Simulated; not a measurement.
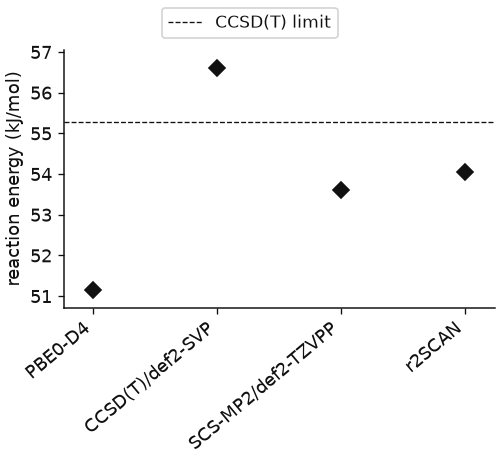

Electronic reaction energy of SnH₂IF ([F][SnH2][I]) + AsH₃ ([AsH3]) → SnAsH₄F ([F][SnH2][AsH2]) + HI (I) (SMILES in brackets) at several levels (functionals in def2-TZVPP unless a basis is named), isolated molecules at PBE0-D4 triple-zeta geometries, minima by their frequencies, no zero-point or thermal terms. The line is frozen-core CCSD(T) at the basis limit (MP2 extrapolated from triple and quadruple zeta, plus CCSD(T) less MP2 in a smaller set). No dispersion term is added to r2SCAN. The distance of CCSD(T)/def2-SVP and SCS-MP2/def2-TZVPP to the limit includes basis error. Core potentials past Kr. The limit lies 6.0 kJ/mol from CCSD(T)/def2-TZVPP, so the line itself is uncertain by a part of that.

**What range do the values span, the line included?**

From 51.1 kJ/mol (PBE0-D4) to 56.6 kJ/mol (CCSD(T)/def2-SVP).

**Give the values.**

```
             level  kJ/mol  less CCSD(T) limit
           PBE0-D4    51.1                −4.1
  CCSD(T)/def2-SVP    56.6                 1.3
SCS-MP2/def2-TZVPP    53.6                −1.7
            r2SCAN    54.0                −1.2
     CCSD(T) limit    55.3                 0.0
```

Caveats: no scalar relativity up to krypton; outer-core shells are correlated without core-valence functions, which makes the correlated values less sure; spin-orbit coupling is left out, and with Sn and I it can shift these values.
